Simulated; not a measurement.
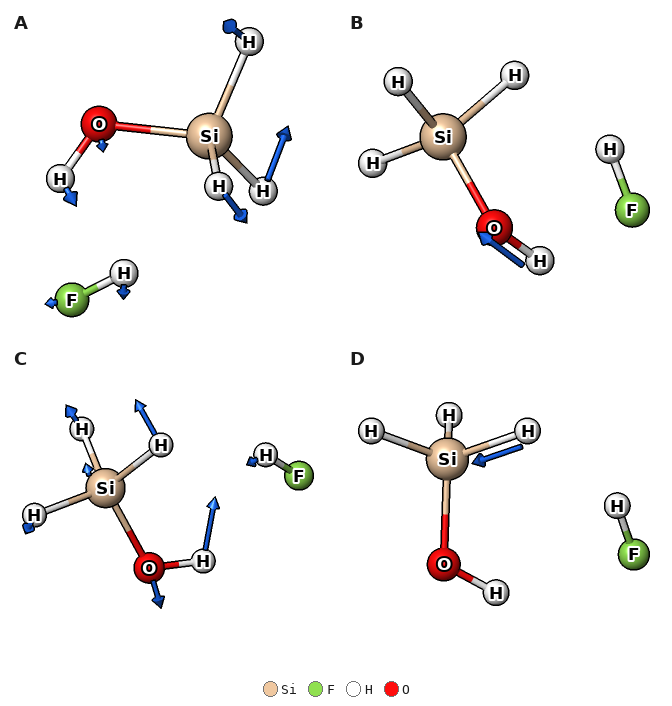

4 normal modes of one molecule or complex, as arrows. Harmonic vibrations computed with RKS PBE0-D4/def2-TZVP at a stationary point of the same level.

Match the panels to the wavenumbers 75 cm⁻¹, 884 cm⁻¹, 2113 cm⁻¹, 3875 cm⁻¹.

Answer. A: 75 cm⁻¹
B: 3875 cm⁻¹, O–H stretching
C: 884 cm⁻¹
D: 2113 cm⁻¹, Si–H stretching

The PBE0-D4/def2-TZVP vibrational analysis behind this (8 atoms in its input) needed 50 s (wall time) on 2 threads (processor not recorded). The program was a development build.
